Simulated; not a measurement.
# What a change does: single-point calculation on CH7FN2Si

System: CH7FN2Si, SMILES CN[SiH](N)F.
Method of the first run: RKS PBE0-D4/def2-TZVPP.

The geometry comes from this level: PBE0-D4/def2-TZVP. Text and figures count atoms from 1; the logs count them from 0 in places.

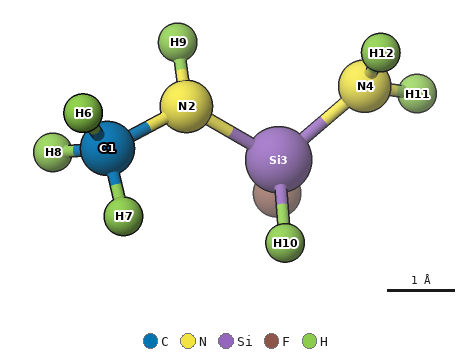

The structure (ball-and-stick view, seen at a tilt; atoms are numbered from 1 in the order of the input).

The input, the first run:
```yaml
crystal:
  periodic: [false, false, false]
  atoms:
    - {symbol: C, position_ang: [-1.430410, 1.177156, 0.532099]}
    - {symbol: N, position_ang: [-0.090991, 0.691439, 0.282075]}
    - {symbol: Si, position_ang: [0.310229, -0.719099, -0.562366]}
    - {symbol: N, position_ang: [1.879226, -1.180872, -0.098267]}
    - {symbol: F, position_ang: [0.415385, -0.589161, -2.158829]}
    - {symbol: H, position_ang: [-1.539704, 1.534683, 1.560606]}
    - {symbol: H, position_ang: [-2.144698, 0.362302, 0.394453]}
    - {symbol: H, position_ang: [-1.722755, 1.987917, -0.144799]}
    - {symbol: H, position_ang: [0.632620, 1.378307, 0.426411]}
    - {symbol: H, position_ang: [-0.815017, -1.661344, -0.348114]}
    - {symbol: H, position_ang: [2.459600, -1.721558, -0.717057]}
    - {symbol: H, position_ang: [2.123517, -1.314968, 0.867789]}
basis:
  gaussian: {orbitals: def2-TZVPP}
hamiltonian: {xc: pbe0, dispersion: d4}
output: {orbitals: {seedname: orbitals}}
```

Hardware: 4 CPU threads, shared host.

Output (the first run):
```
Functional definition: PBE0
  parameter a = 0.25
  parameter kappa = 0.804
  parameter beta = 0.06672455060314922
  exchange = (1 - a)*pbe_x(kappa = kappa, mu = beta*pi^2/3) + a*exact_x
  correlation = pbe_c(beta = beta)
1350 factors; their error is unknown
mean field evaluation 1: about -14709.2242 eV, gradient 8.3e1 eV
mean field evaluation 2: about -14697.9970 eV, gradient 1.1e2 eV
mean field evaluation 4: about -14721.6427 eV, gradient 5.2e0 eV
mean field evaluation 8: about -14721.6912 eV, gradient 5.8e-2 eV
mean field evaluation 16: about -14721.7202 eV, gradient 2.8e-5 eV
mean field -14721.72022932 eV, -541.0132396871 hartree, gradient 2.8e-5 eV, S^2 0.000000; 0 other end points of the search recorded, 0 dependent functions left out
reference -14721.72026232 eV, -541.0132408998 hartree; 25, 25 occupied and 239, 239 virtual orbitals, 1350 factors
Total energy: -14721.91267585 eV, -541.0203119668 hartree
```

For the second run the input was changed thus:
```diff
-  gaussian: {orbitals: def2-TZVPP}
+  gaussian: {orbitals: def2-SVP}
```

How does the second run compare with the first run?

The total energy of the second run is 262.2 kcal/mol higher, which measures the change of settings and not a stability. The HOMO goes from −7.14 to −6.95 eV. The LUMO goes from 1.08 to 1.86 eV. The basis functions go from 264 to 109.

Output (the second run):
```
Functional definition: PBE0
  parameter a = 0.25
  parameter kappa = 0.804
  parameter beta = 0.06672455060314922
  exchange = (1 - a)*pbe_x(kappa = kappa, mu = beta*pi^2/3) + a*exact_x
  correlation = pbe_c(beta = beta)
1252 factors; their error is unknown
mean field evaluation 1: about -14700.7495 eV, gradient 7.0e1 eV
mean field evaluation 2: about -14694.3973 eV, gradient 8.7e1 eV
mean field evaluation 4: about -14710.2893 eV, gradient 3.1e0 eV
mean field evaluation 8: about -14710.3094 eV, gradient 3.5e-2 eV
mean field evaluation 16: about -14710.3506 eV, gradient 1.6e-5 eV
mean field -14710.35064812 eV, -540.5954152847 hartree, gradient 1.6e-5 eV, S^2 0.000000; 0 other end points of the search recorded, 0 dependent functions left out
reference -14710.35067561 eV, -540.5954162948 hartree; 25, 25 occupied and 84, 84 virtual orbitals, 1252 factors
Total energy: -14710.54308915 eV, -540.6024873619 hartree
```

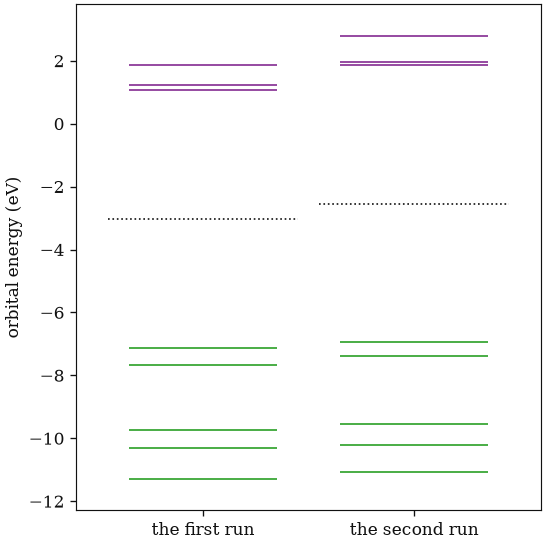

The five highest filled and three lowest empty orbital energies of the two runs; the dotted lines part filled from empty levels. The HOMO–LUMO gap is 8.22 eV in the first run and 8.81 eV in the second run.

The two runs side by side:

| quantity | the first run | the second run |
| --- | --- | --- |
| outcome | converged | converged |
| total energy (hartree) | −541.020312 | −540.602487 |
| HOMO (eV) | −7.14 | −6.95 |
| LUMO (eV) | 1.08 | 1.86 |
| basis functions | 264 | 109 |
| wall time (shared host) | 1.6 s | 0.65 s |

Hardware used for the timed run behind this: 4 threads of Intel Xeon 6975P-C. The machine was shared, and the program was a development build.
